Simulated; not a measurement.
# Electron bands of honeycomb GaN monolayer

Honeycomb GaN monolayer, with a = 3.207 Å in the plane. These bands were computed with PBE (a plane-wave cutoff of 420 eV and 18 × 18 × 1 k-points). Zero is the top of the valence band.

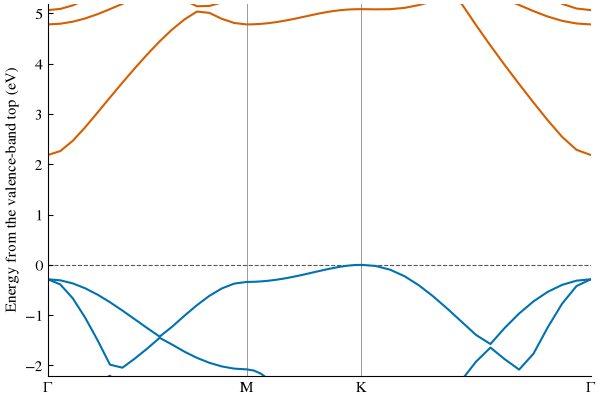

On the lines shown, the highest filled state is at K, the lowest empty one at Γ. That makes an indirect gap of 2.18 eV. Vertical transitions start at 2.47 eV, at Γ. Gaps from PBE tend to fall short of measured ones, often by a third or more.

The run (SCF, bands and DOS, PBE-D3(BJ), GaN, 2 atoms, k-mesh 18×18×1, cutoff 420 eV) took 5.6 s on 2 threads of Arm Neoverse V2, shared host.
